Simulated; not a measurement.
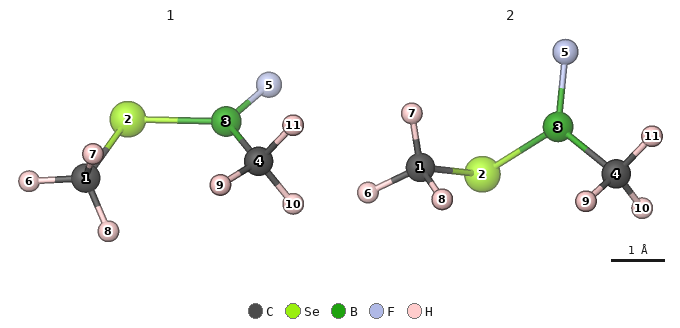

Two geometries of C₂H₆BFSe (coarse preliminary run), drawn at one scale. One is the start of a relaxation, the other its converged end. The picture is a ball-and-stick view, seen from a free direction.

Theory: RKS PBE-D4/def2-SVP. Settings: force threshold 0.03 eV/Å; at most 200 steps.

Question: Which of the two is the end point?

Answer: Structure 1 is the relaxed one. The start comes from a force field. F5 moves most after the best rigid fit: 1.48 Å. By element the largest moves are F 1.48 Å, H 1.20 Å, Se 1.11 Å, C 0.42 Å, B 0.31 Å. Some distances before and after: B3–C4 1.689 → 1.570 Å, B3–F5 1.438 → 1.348 Å, C1–H6 1.164 → 1.105 Å, C4–H9 1.053 → 1.105 Å. Bond angles that change, for instance: C1–Se2–B3 90.0° → 100.7°, B3–C4–H9 105.3° → 115.5°, Se2–B3–F5 121.5° → 114.0°. Among other motions, groups turn about Se2–B3 by about 90°, B3–C4 by about 50°. Over 20 accepted moves (23 points after the start) the energy falls by 103.6 kJ/mol. Largest force component: 3.5 eV/Å at the start, 0.0067 eV/Å at the end. The line search rejected the trial steps at points 17, 20, 22 of the run, counted from 0.

Timing: the run behind this (11 atoms in its input) needed 54 s on 4 threads (processor not recorded). The program was a development build.
